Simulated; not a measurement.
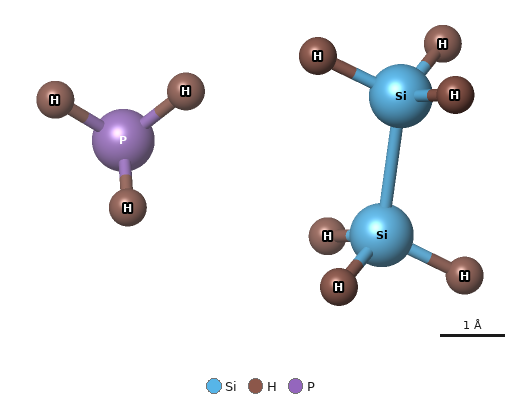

**Figure 1.** The starting structure (ball-and-stick view, seen at a tilt). Bond lengths as drawn: H–P 1.44 Å, H–Si 1.50 Å and Si–Si 2.35 Å.

**Nudged elastic band of Si2PH9**

Si2PH9, computed with RKS PBE/6-31G*.

One setting was made poor on purpose. It belongs to a series of runs on one base structure; here: band between the two ends.

Log:
```
Engine: dft, aarch64-unknown-linux-gnu
Functional definition: PBE
  parameter kappa = 0.804
  parameter beta = 0.06672455060314922
  exchange = pbe_x(kappa = kappa, mu = beta*pi^2/3)
  correlation = pbe_c(beta = beta)
1034 factors; their error is unknown
mean field evaluation 1: about -25173.8248 eV, gradient 1.6e1 eV
mean field evaluation 2: about -25174.5874 eV, gradient 1.2e1 eV
mean field evaluation 4: about -25175.0699 eV, gradient 4.9e-1 eV
mean field evaluation 8: about -25174.9909 eV, gradient 1.3e-2 eV
mean field -25174.99088377 eV, -925.1638507570 hartree, gradient 6.0e-5 eV, S^2 0.000000; 0 other end points of the search recorded, 0 dependent functions left out
the calculation of the forces begins
reference -25174.99092936 eV, -925.1638524322 hartree; 26, 26 occupied and 49, 49 virtual orbitals, 1034 factors
1034 factors; their error is unknown
mean field evaluation 16: about -25175.1387 eV, gradient 3.5e0 eV
mean field -25175.10436438 eV, -925.1680210922 hartree, gradient 5.8e-5 eV, S^2 0.000000; 0 other end points of the search recorded, 0 dependent functions left out
[... from here on the field's lines of each further geometry are left out, up to the last ...]
NEB iter   1: max|band force component| = 7.806e1 eV/Å  barrier→ = 26.1505 eV  barrier← = 26.2640 eV  Δτ_max = 0.2000 Å  (132 SCF iters)
NEB iter   2: max|band force component| = 3.127e1 eV/Å  barrier→ = 9.5550 eV  barrier← = 9.6684 eV  Δτ_max = 0.1970 Å  (84 SCF iters)
NEB iter   3: max|band force component| = 1.660e1 eV/Å  barrier→ = 4.3235 eV  barrier← = 4.4370 eV  Δτ_max = 0.1977 Å  (86 SCF iters)
NEB iter   4: max|band force component| = 7.963e0 eV/Å  barrier→ = 4.3153 eV  barrier← = 4.4288 eV  Δτ_max = 0.2000 Å  (81 SCF iters)
NEB iter   5: max|band force component| = 3.789e0 eV/Å  barrier→ = 4.1806 eV  barrier← = 4.2940 eV  Δτ_max = 0.2000 Å  (81 SCF iters)
NEB iter   6: max|band force component| = 2.026e0 eV/Å  barrier→ = 3.4275 eV  barrier← = 3.5409 eV  Δτ_max = 0.2000 Å  (81 SCF iters)
NEB iter   7: max|band force component| = 1.782e0 eV/Å  barrier→ = 2.6236 eV  barrier← = 2.7370 eV  Δτ_max = 0.2000 Å  (81 SCF iters)
NEB iter   8: max|band force component| = 1.369e0 eV/Å  barrier→ = 2.2348 eV  barrier← = 2.3483 eV  Δτ_max = 0.1975 Å  (77 SCF iters)
NEB iter   9: max|band force component| = 5.930e-1 eV/Å  barrier→ = 2.1642 eV  barrier← = 2.2777 eV  Δτ_max = 0.1892 Å  (78 SCF iters)
NEB iter  10: max|band force component| = 5.171e-1 eV/Å  barrier→ = 1.9410 eV  barrier← = 2.0545 eV  Δτ_max = 0.1969 Å  (77 SCF iters)
NEB iter  11: max|band force component| = 6.184e-1 eV/Å  barrier→ = 1.6032 eV  barrier← = 1.7167 eV  Δτ_max = 0.0999 Å  (74 SCF iters)
NEB iter  12: max|band force component| = 5.840e-1 eV/Å  barrier→ = 1.3630 eV  barrier← = 1.4765 eV  Δτ_max = 0.0997 Å  (73 SCF iters)
NEB iter  13: max|band force component| = 5.446e-1 eV/Å  barrier→ = 1.1378 eV  barrier← = 1.2513 eV  Δτ_max = 0.1993 Å  (75 SCF iters)
NEB iter  14: max|band force component| = 5.041e-1 eV/Å  barrier→ = 0.7926 eV  barrier← = 0.9061 eV  Δτ_max = 0.1993 Å  (73 SCF iters)
NEB iter  15: max|band force component| = 4.450e-1 eV/Å  barrier→ = 0.5684 eV  barrier← = 0.6819 eV  Δτ_max = 0.1982 Å  (73 SCF iters)
NEB iter  16: max|band force component| = 4.510e-1 eV/Å  barrier→ = 0.4237 eV  barrier← = 0.5372 eV  Δτ_max = 0.2000 Å  (72 SCF iters)
NEB iter  17: max|band force component| = 4.627e-1 eV/Å  barrier→ = 0.3936 eV  barrier← = 0.5071 eV  Δτ_max = 0.1008 Å  (71 SCF iters)
NEB iter  18: max|band force component| = 4.068e-1 eV/Å  barrier→ = 0.4136 eV  barrier← = 0.5271 eV  Δτ_max = 0.0990 Å  (73 SCF iters)
NEB iter  19: max|band force component| = 2.587e-1 eV/Å  barrier→ = 0.4315 eV  barrier← = 0.5449 eV  Δτ_max = 0.1985 Å  (73 SCF iters)
NEB iter  20: max|band force component| = 1.641e-1 eV/Å  barrier→ = 0.3746 eV  barrier← = 0.4881 eV  Δτ_max = 0.2000 Å  (74 SCF iters)
NEB iter  21: max|band force component| = 2.762e-1 eV/Å  barrier→ = 0.3307 eV  barrier← = 0.4441 eV  Δτ_max = 0.0997 Å  (74 SCF iters)
NEB iter  22: max|band force component| = 2.633e-1 eV/Å  barrier→ = 0.3151 eV  barrier← = 0.4286 eV  Δτ_max = 0.0995 Å  (73 SCF iters)
NEB iter  23: max|band force component| = 2.253e-1 eV/Å  barrier→ = 0.2834 eV  barrier← = 0.3969 eV  Δτ_max = 0.0990 Å  (75 SCF iters)
NEB iter  24: max|band force component| = 1.492e-1 eV/Å  barrier→ = 0.2608 eV  barrier← = 0.3743 eV  Δτ_max = 0.0996 Å  (74 SCF iters)
NEB iter  25: max|band force component| = 1.188e-1 eV/Å  barrier→ = 0.2368 eV  barrier← = 0.3503 eV  Δτ_max = 0.0992 Å  (74 SCF iters)
NEB iter  26: max|band force component| = 1.397e-1 eV/Å  barrier→ = 0.2129 eV  barrier← = 0.3264 eV  Δτ_max = 0.1000 Å  (74 SCF iters)
NEB iter  27: max|band force component| = 1.645e-1 eV/Å  barrier→ = 0.1884 eV  barrier← = 0.3019 eV  Δτ_max = 0.0998 Å  (73 SCF iters)
NEB iter  28: max|band force component| = 1.757e-1 eV/Å  barrier→ = 0.1421 eV  barrier← = 0.2556 eV  Δτ_max = 0.0501 Å  (73 SCF iters)
NEB iter  29: max|band force component| = 1.263e-1 eV/Å  barrier→ = 0.1252 eV  barrier← = 0.2387 eV  Δτ_max = 0.0500 Å  (74 SCF iters)
NEB iter  30: max|band force component| = 7.870e-2 eV/Å  barrier→ = 0.0994 eV  barrier← = 0.2129 eV  Δτ_max = 0.1001 Å  (73 SCF iters)
NEB iter  31: max|band force component| = 7.069e-2 eV/Å  barrier→ = 0.0812 eV  barrier← = 0.1947 eV  Δτ_max = 0.0723 Å  (73 SCF iters)
NEB iter  32: max|band force component| = 8.007e-2 eV/Å  barrier→ = 0.0677 eV  barrier← = 0.1812 eV  Δτ_max = 0.0361 Å  (74 SCF iters)
NEB iter  33: max|band force component| = 6.264e-2 eV/Å  barrier→ = 0.0615 eV  barrier← = 0.1750 eV  Δτ_max = 0.0362 Å  (75 SCF iters)
NEB iter  34: max|band force component| = 5.957e-2 eV/Å  barrier→ = 0.0577 eV  barrier← = 0.1712 eV  Δτ_max = 0.0362 Å  (74 SCF iters)
the calculation of the forces begins
reference -25175.10351898 eV, -925.1679900244 hartree; 26, 26 occupied and 49, 49 virtual orbitals, 1034 factors
1034 factors; their error is unknown
mean field -25174.93963381 eV, -925.1619673554 hartree, gradient 1.8e-5 eV, S^2 0.000000; 1 other end points of the search recorded, 0 dependent functions left out
the calculation of the forces begins
reference -25174.93967686 eV, -925.1619689377 hartree; 26, 26 occupied and 49, 49 virtual orbitals, 1034 factors
NEB iter  35: max|band force component| = 4.541e-2 eV/Å  barrier→ = 0.0512 eV  barrier← = 0.1647 eV  Δτ_max = 0.0000 Å  (145 SCF iters)
```

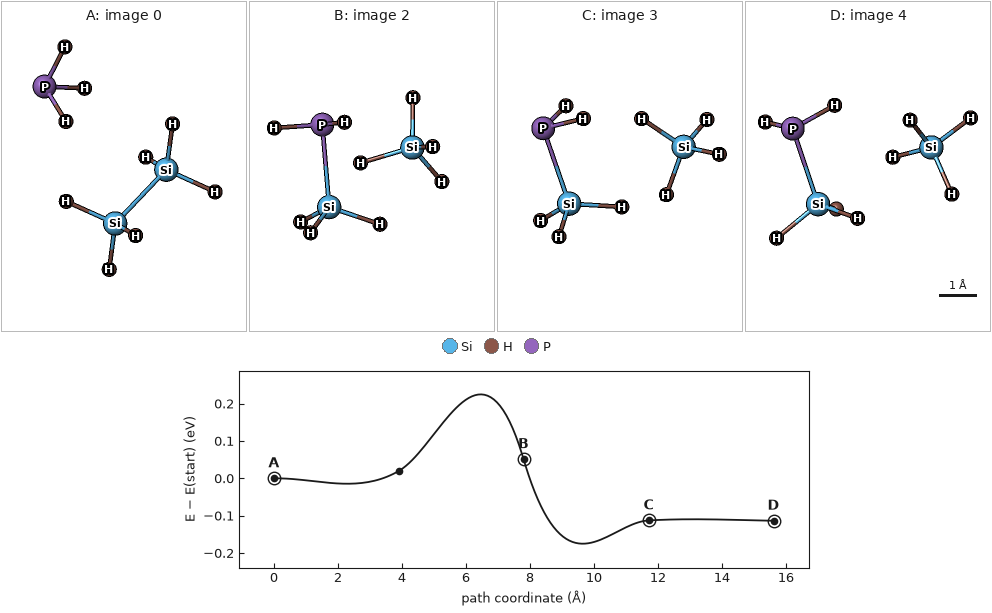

**Figure 2.** Images of the last band (counted from 0; ball-and-stick, seen at a tilt) above the energy along the path; the line is a cubic interpolation that uses the forces. The highest image is number 2, 0.051 eV above the start and 0.165 eV above the end; the end lies 0.113 eV below the start. The path is 15.61 Å long. The band converged in 35 iterations.

```
Total energy: -25174.93967686 eV, -925.1619689377 hartree
Atom 0 at    -0.602340    -0.308321    -0.316365 Å, force    -0.105885    -0.077554    -0.029866 eV/Å
Atom 1 at     0.010053     0.623435     3.146767 Å, force    -0.058056     0.063951     0.042475 eV/Å
Atom 2 at    -0.919603     0.961103     4.263445 Å, force     0.031041     0.022051     0.179676 eV/Å
Atom 3 at     0.100444    -0.866617     3.006249 Å, force    -0.026376     0.034759    -0.007057 eV/Å
Atom 4 at     1.386862     1.164450     3.398058 Å, force    -0.033790     0.031439     0.021626 eV/Å
Atom 5 at     0.684557    -0.621715     0.393219 Å, force    -0.144536    -0.051898     0.058857 eV/Å
Atom 6 at    -0.576981     1.155311    -0.645800 Å, force    -0.062452    -0.033063    -0.042675 eV/Å
Atom 7 at    -0.604423    -1.108912    -1.578690 Å, force    -0.008972    -0.016979    -0.164763 eV/Å
Atom 8 at    -2.491156    -0.722918     0.943054 Å, force     0.134892    -0.011432    -0.087068 eV/Å
Atom 9 at    -3.356682    -0.663581    -0.206109 Å, force     0.021875    -0.046819     0.010234 eV/Å
Atom 10 at    -2.382283    -2.156612     0.896182 Å, force     0.018954     0.017767    -0.084845 eV/Å
Atom 11 at    -0.579048     1.232276     1.908989 Å, force     0.233305     0.067776     0.103405 eV/Å
Dipole moment:     0.010498    -0.097666    -0.126200 e Å
this run last wrote the band of iteration 35 to [file]
```

The last band as extended XYZ (Å, eV, eV/Å):
```
12
Properties=species:S:1:pos:R:3:forces:R:3 image=0 energy=-25174.99088
Si    0.6259   -0.1393    0.1571   -0.0224  -0.0075   0.0182
Si    0.7971   -0.0449    2.4983    0.0266   0.0233  -0.0038
H    -0.4487   -0.5753    3.1484   -0.0051  -0.0004  -0.0088
H     1.9612   -0.8653    2.9737   -0.0007   0.0020   0.0081
H     0.9977    1.3725    2.9524    0.0005  -0.0094   0.0098
H     1.8746    0.3794   -0.4938    0.0089   0.0019   0.0044
H    -0.5330    0.6879   -0.3185   -0.0068   0.0031  -0.0104
H     0.4106   -1.5555   -0.2909   -0.0026  -0.0115  -0.0181
P    -3.9046    0.3579    0.8640    0.0038   0.0031  -0.0014
H    -3.4025   -0.8073    0.1915    0.0003  -0.0014  -0.0001
H    -4.8233   -0.4144    1.6528   -0.0042  -0.0022   0.0001
H    -2.8856    0.2923    1.8741    0.0018  -0.0011   0.0019
12
Properties=species:S:1:pos:R:3:forces:R:3 image=1 energy=-25174.97112
Si    0.3809    0.0580    0.2133    0.0213   0.0094   0.0072
Si    0.4134    0.2438    2.5629    0.0132  -0.0134  -0.0092
H    -0.7895    0.9679    3.0946   -0.0004  -0.0025  -0.0222
H     0.4496   -1.1186    3.1931    0.0108  -0.0035   0.0039
H     1.6351    0.9985    3.0022    0.0047  -0.0020  -0.0075
H     1.7710   -0.2218   -0.2796    0.0201   0.0106  -0.0127
H    -0.0975    1.3327   -0.4204    0.0101   0.0032   0.0071
H    -0.5050   -1.0577   -0.2579    0.0044   0.0025   0.0303
P    -3.6737   -0.6138    1.3002   -0.0361  -0.0033   0.0083
H    -3.5281   -0.6537   -0.1277    0.0030   0.0000  -0.0029
H    -2.7082   -1.6607    1.4896   -0.0131   0.0075   0.0041
H    -2.6787    0.4136    1.4387   -0.0380  -0.0084  -0.0064
12
Properties=species:S:1:pos:R:3:forces:R:3 image=2 energy=-25174.93963
Si   -0.6023   -0.3083   -0.3164   -0.1059  -0.0776  -0.0299
Si    0.0101    0.6234    3.1468   -0.0581   0.0640   0.0425
H    -0.9196    0.9611    4.2634    0.0310   0.0221   0.1797
H     0.1004   -0.8666    3.0062   -0.0264   0.0348  -0.0071
H     1.3869    1.1644    3.3981   -0.0338   0.0314   0.0216
H     0.6846   -0.6217    0.3932   -0.1445  -0.0519   0.0589
H    -0.5770    1.1553   -0.6458   -0.0625  -0.0331  -0.0427
H    -0.6044   -1.1089   -1.5787   -0.0090  -0.0170  -0.1648
P    -2.4912   -0.7229    0.9431    0.1349  -0.0114  -0.0871
H    -3.3567   -0.6636   -0.2061    0.0219  -0.0468   0.0102
H    -2.3823   -2.1566    0.8962    0.0190   0.0178  -0.0848
H    -0.5790    1.2323    1.9090    0.2333   0.0678   0.1034
12
Properties=species:S:1:pos:R:3:forces:R:3 image=3 energy=-25175.10347
Si   -0.8249   -0.0836   -0.8315    0.0017  -0.0086  -0.0045
Si    0.2714    0.1922    3.6926    0.0009  -0.0008   0.0018
H     0.2554    0.5786    5.1403   -0.0038  -0.0007  -0.0033
H     0.7057   -1.2355    3.5607    0.0011   0.0016  -0.0028
H     1.2228    1.0789    2.9493   -0.0012  -0.0020  -0.0024
H     0.0978   -0.6696    0.1993   -0.0028   0.0040  -0.0010
H    -0.5834    1.3946   -0.9060   -0.0013   0.0005   0.0009
H    -0.4958   -0.6883   -2.1640    0.0025   0.0002   0.0042
P    -3.0417   -0.4223   -0.4227    0.0081   0.0178   0.0165
H    -2.8765   -1.8083   -0.0792    0.0001  -0.0025   0.0016
H    -2.9550    0.0040    0.9485   -0.0051  -0.0113  -0.0089
H    -1.1064    0.3472    3.1217    0.0000   0.0019  -0.0022
12
Properties=species:S:1:pos:R:3:forces:R:3 image=4 energy=-25175.10436
Si   -0.8884   -0.1092   -0.7828   -0.0020  -0.0012   0.0000
Si    0.3845   -0.1842    3.5675   -0.0004   0.0000  -0.0003
H     0.4914   -0.5200    5.0238    0.0000  -0.0003  -0.0004
H     1.5557   -0.7601    2.8326    0.0008  -0.0006   0.0003
H     0.3655    1.3039    3.3962   -0.0001   0.0006   0.0004
H    -0.0763    0.6382    0.2361    0.0008   0.0013   0.0014
H    -0.7892    0.6133   -2.0932   -0.0003  -0.0002  -0.0009
H    -0.3037   -1.4803   -0.9478   -0.0004   0.0005   0.0001
P    -3.0947   -0.3356   -0.2576    0.0017  -0.0043  -0.0004
H    -2.8361   -0.7550    1.0932    0.0001   0.0021  -0.0012
H    -3.2551    1.0412    0.1234   -0.0002   0.0025   0.0008
H    -0.8842   -0.7641    3.0176   -0.0002  -0.0005   0.0001
```

This output came from the following input.

Input file:
```yaml
crystal:
  periodic: [false, false, false]
  atoms:
    - { symbol: Si, position_ang: [0.625862, -0.139333, 0.157149] }
    - { symbol: Si, position_ang: [0.797126, -0.044893, 2.498253] }
    - { symbol: H, position_ang: [-0.448656, -0.575283, 3.148379] }
    - { symbol: H, position_ang: [1.96124, -0.865337, 2.973683] }
    - { symbol: H, position_ang: [0.997731, 1.372454, 2.952417] }
    - { symbol: H, position_ang: [1.874614, 0.379407, -0.493795] }
    - { symbol: H, position_ang: [-0.533023, 0.687892, -0.318547] }
    - { symbol: H, position_ang: [0.410559, -1.555453, -0.290881] }
    - { symbol: P, position_ang: [-3.904616, 0.357892, 0.864029] }
    - { symbol: H, position_ang: [-3.402522, -0.807329, 0.19148] }
    - { symbol: H, position_ang: [-4.823336, -0.414435, 1.652766] }
    - { symbol: H, position_ang: [-2.885579, 0.292319, 1.874066] }
basis:
  gaussian: { orbitals: "6-31G*" }
hamiltonian:
  xc: pbe
neb:
  order_check: false
  images: 3
  f_tol: 0.05
  max_iterations: 60
  climbing: false
  final_atoms:
    - { symbol: Si, position_ang: [-0.88835954, -0.10923599, -0.7828067] }
    - { symbol: Si, position_ang: [0.38446399, -0.18418469, 3.56749234] }
    - { symbol: H, position_ang: [0.49135287, -0.52002365, 5.0238082] }
    - { symbol: H, position_ang: [1.55567086, -0.76013584, 2.83262862] }
    - { symbol: H, position_ang: [0.36554776, 1.30386789, 3.39621979] }
    - { symbol: H, position_ang: [-0.07627277, 0.63816882, 0.23607255] }
    - { symbol: H, position_ang: [-0.78920611, 0.61334323, -2.09317929] }
    - { symbol: H, position_ang: [-0.30367304, -1.48026166, -0.94778157] }
    - { symbol: P, position_ang: [-3.09471836, -0.33562838, -0.25763183] }
    - { symbol: H, position_ang: [-2.83609834, -0.7550427, 1.09315859] }
    - { symbol: H, position_ang: [-3.25508772, 1.04115421, 0.12342535] }
    - { symbol: H, position_ang: [-0.8842196, -0.76412024, 3.01759296] }
  initial_path:
    images:
      - { positions_ang: [[0.625862, -0.139333, 0.157149], [0.797126, -0.044893, 2.498253], [-0.448656, -0.575283, 3.148379], [1.96124, -0.865337, 2.973683], [0.997731, 1.372454, 2.952417], [1.874614, 0.379407, -0.493795], [-0.533023, 0.687892, -0.318547], [0.410559, -1.555453, -0.290881], [-3.904616, 0.357892, 0.864029], [-3.402522, -0.807329, 0.19148], [-4.823336, -0.414435, 1.652766], [-2.885579, 0.292319, 1.874066]] }
      - { positions_ang: [[0.31873446, -0.09023356, 0.08072446], [0.39267322, -0.0019016, 2.5355654], [-0.89000547, -0.46209849, 3.10469836], [1.47683705, -0.87208053, 3.03641082], [0.64400371, 1.38512133, 2.98614246], [1.6336938, 0.16089059, -0.48143052], [-0.60175264, 0.91123002, -0.42228126], [-0.13111932, -1.40123229, -0.37033989], [-3.12676328, 0.17168879, 0.81420881], [-3.25567542, -0.86593468, 0.08716809], [-3.61738743, -0.40609832, 1.89150147], [-2.17383868, 0.15854975, 1.9466308]] }
      - { positions_ang: [[0.01160692, -0.04113412, 0.00429992], [-0.01177956, 0.04108979, 2.5728778], [-1.33135493, -0.34891398, 3.06101772], [0.99243409, -0.87882405, 3.09913863], [0.29027643, 1.39778866, 3.01986792], [1.39277359, -0.05762582, -0.46906605], [-0.67048228, 1.13456803, -0.52601552], [-0.67279763, -1.24701159, -0.44979877], [-2.34891056, -0.01451443, 0.76438862], [-3.10882884, -0.92454036, -0.01714382], [-2.41143887, -0.39776164, 2.13023694], [-1.46209836, 0.02478051, 2.0191956]] }
      - { positions_ang: [[-0.43837631, -0.07518505, -0.38925339], [0.18634222, -0.07154745, 3.07018507], [-0.42000103, -0.43446882, 4.04241296], [1.27405248, -0.81947995, 2.96588363], [0.32791209, 1.35082827, 3.20804386], [0.65825041, 0.2902715, -0.11649675], [-0.72984419, 0.87395563, -1.3095974], [-0.48823534, -1.36363663, -0.69879017], [-2.72181446, -0.1750714, 0.2533784], [-2.97246359, -0.83979153, 0.53800738], [-2.83326329, 0.32169629, 1.12683115], [-1.17315898, -0.36966987, 2.51839428]] }
      - { positions_ang: [[-0.88835954, -0.10923599, -0.7828067], [0.38446399, -0.18418469, 3.56749234], [0.49135287, -0.52002365, 5.0238082], [1.55567086, -0.76013584, 2.83262862], [0.36554776, 1.30386789, 3.39621979], [-0.07627277, 0.63816882, 0.23607255], [-0.78920611, 0.61334323, -2.09317929], [-0.30367304, -1.48026166, -0.94778157], [-3.09471836, -0.33562838, -0.25763183], [-2.83609834, -0.7550427, 1.09315859], [-3.25508772, 1.04115421, 0.12342535], [-0.8842196, -0.76412024, 3.01759296]] }
```

Command:
```bash
dft run input.yaml --threads 1 --pin off --max-ram 2048MiB --backend cpu --events-out ev --progress --plain --runs-dir out
```

Results in brief:

| quantity | value |
| --- | --- |
| outcome | converged |
| highest image above the start | 0.051 eV |
| highest image above the end | 0.165 eV |
| hardware | 1 thread of Arm Neoverse V2, 24 GiB of memory available, shared host |
| wall time | 4.3 min |
| peak memory | 0.13 GiB |

Remarks:

A deliberately poor setting: few images. Whether the highest image is a saddle point, and of what order, was not checked.
